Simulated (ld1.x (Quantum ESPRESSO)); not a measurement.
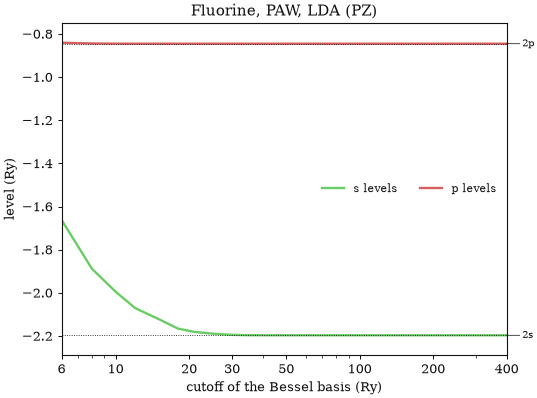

The pseudo-atom Hamiltonian at the reference potential is diagonalised in spherical Bessel functions (20 bohr box) up to the cutoff. Curves: the lowest levels of each channel that holds a bound state. Dotted lines: the all-electron valence levels.

| Property | Result |
| --- | --- |
| Element | F |
| Generator | ld1.x (Quantum ESPRESSO) 7.5 |
| Type | PAW |
| Functional | LDA (PZ) |
| Relativity | scalar-relativistic |
| Frozen core | [He] |
| Valence charge | 7 |
| Reference configuration | 2s1.5 2p5.5 |
| Partial waves | 2s (bound): rcut 1.04, rcutus 1.24 bohr; 2s channel at -1.7 Ry: rcut 1.04, rcutus 1.24 bohr; 2p (bound): rcut 2.02, rcutus 2.78 bohr; 2p channel at -0.55 Ry: rcut 2.02, rcutus 2.78 bohr; 3d channel at 0.25 Ry: rcut 1.80, rcutus 2.22 bohr; 3d channel at 1.35 Ry: rcut 1.80, rcutus 2.22 bohr |
| Local potential | all-electron potential smoothed inside 1.18 bohr (lloc = -2) |
| Core correction | Bessel-smoothed model core, default radius (core density twice the valence density) |
| Augmentation charge | PSQ, inside the norm-conserving radii |

Q: Does every curve settle on an all-electron level?

A: No ghost state below the valence levels in the s, p, d, f channels. The curves of the valence states settle on the dotted lines.

Q: Which level is furthest from its value at the highest cutoff when the cutoff is lowest, 6 Ry?

A: 2s, by 0.54 Ry, against 0.00 Ry for 2p.

Q: Read the all-electron valence levels.

A: 2s: -2.20 Ry; 2p: -0.85 Ry.

Cost: the run behind this took 1.9 s on one thread (processor not recorded).
